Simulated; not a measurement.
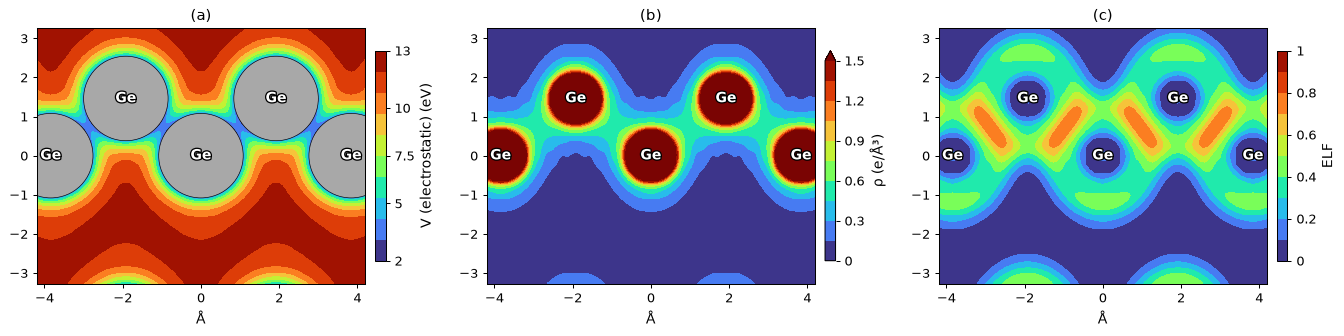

Figure. Ge. (a) electrostatic potential energy of an electron; (b) valence charge density (pseudo); (c) electron localisation function on the (010) plane of the conventional cell. Grey discs cover the atomic cores in the potential map.

Space group I4₁/amd; a generated structure, not necessarily the stable one.

All numbers below come from an electronic-structure code, DFT r2SCAN, scalar-relativistic, plane waves, PAW.

The density is the valence pseudo-density of a PAW calculation; it isn't the true density close to the nuclei.

Q: What do the fields say about this system?

A: The plane passes through Ge nuclei.
Ge–Ge (2.41 Å): ρ at the midpoint is about 0.55 e/Å³; the ELF peaks at about 0.80 between the atoms, as expected for localised, covalent bonding.
Between the atoms the lowest density in this plane is 0.01 e/Å³.
Outside the cores the potential energy rises away from the atoms and is highest about 2.4 Å from the nearest atoms; its zero is arbitrary.

Q: Does the calculation make it a metal, or give it a gap?

A: It is gapped, with a Kohn–Sham gap of 0.26 eV on the k-point mesh, an upper bound to the gap of this method.

Cost: the r2SCAN single point behind this (4 atoms in its input) took 4.6 s on 4 threads of Arm Neoverse V2, with a peak memory of 0.61 GiB. The command was `dft run input.yaml --threads 4 --pin off --max-ram 11264MiB --backend cpu --events-out ev --progress --plain --runs-dir out`. The host was shared, and the program was a development build.
